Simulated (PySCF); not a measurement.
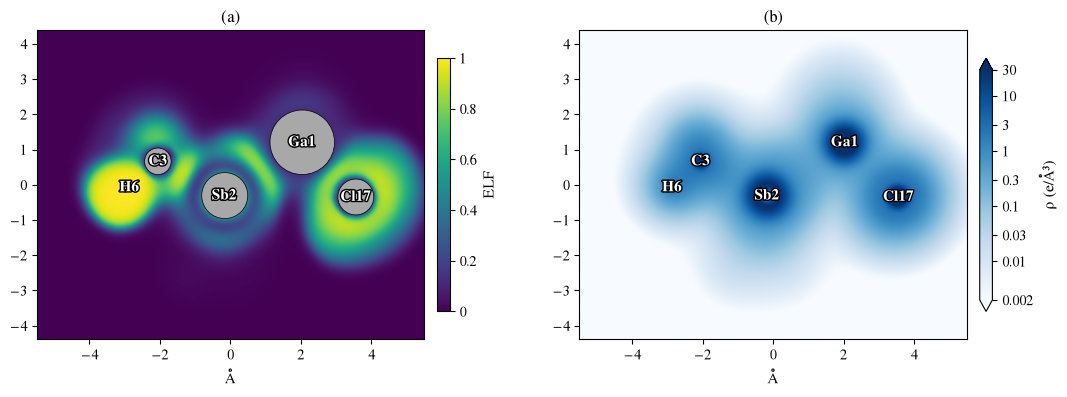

The picture shows: C3H9Cl3GaSb (SMILES [CH3][Sb]([CH3])([CH3])->[Ga]([Cl])([Cl])[Cl]). (a) electron localisation function; (b) electron density on the plane of atoms Sb2, Ga1 and Cl17. Grey discs cover the atomic cores in the ELF map.

Geometry: PBE0-D3(BJ)/def2-SVP; core potentials replace the inner electrons of Sb.

Level of theory: CAM-B3LYP/def2-SVPD, SCF density, gas phase, scalar-relativistic core potentials on the heavy atoms (PySCF).

```xyz
17

Ga   -0.0425   -0.0178   -2.6859
Sb    0.0713   -0.0057   -0.0173
C     1.1666    1.5553    0.9424
C    -1.8791    0.2183    0.8155
C     0.7996   -1.7595    0.9579
H     1.0773    1.4637    2.0334
H     0.7629    2.5220    0.6121
H     2.2217    1.4869    0.6448
H    -2.3065    1.1576    0.4390
H    -2.5020   -0.6186    0.4716
H    -1.8338    0.2323    1.9128
H     0.2175   -2.6210    0.6034
H     1.8549   -1.9064    0.6915
H     0.6979   -1.6575    2.0468
Cl    2.0010   -0.0223   -3.3965
Cl   -1.1615    1.8183   -3.0076
Cl   -1.1737   -1.8462   -3.0035
```

Q: Describe what can be read from this map.

A:
- Atoms in the plane: Ga, Sb, C, H and Cl.
- C–Sb (2.13 Å): ρ is about 0.75 e/Å³ halfway; the ELF peaks at about 0.90 in the valence shell of C, 0.7 Å from its nucleus, and drops to about 0.20 between the two atoms.
- Ga–Cl (2.17 Å): the density is about 0.66 e/Å³ at the midpoint; the ELF peaks at about 0.85 in the valence shell of Cl, 0.8 Å from its nucleus, and is about 0.55 at the midpoint.
- Ga–Sb (2.67 Å): the density is about 0.44 e/Å³ at the midpoint, with its minimum of 0.4 e/Å³ about 1.1 Å from Ga; the ELF peaks at about 0.80 between the atoms (localised, covalent bonding).
- C–H (1.10 Å): the density is about 1.9 e/Å³ at the midpoint; the ELF climbs to about 1 towards the hydrogen, as it does in any bond to H (a covalent bond by its length).
- The ELF also peaks beside Cl17, away from the bonds: lone-pair regions.

Time and hardware: the TDDFT CAM-B3LYP/def2-SVPD run behind this (17 atoms in its input) needed 6.1 min on one thread of Intel Xeon at 2.5 GHz, with a peak memory of 1.8 GiB. The host was shared, so the time is rough.
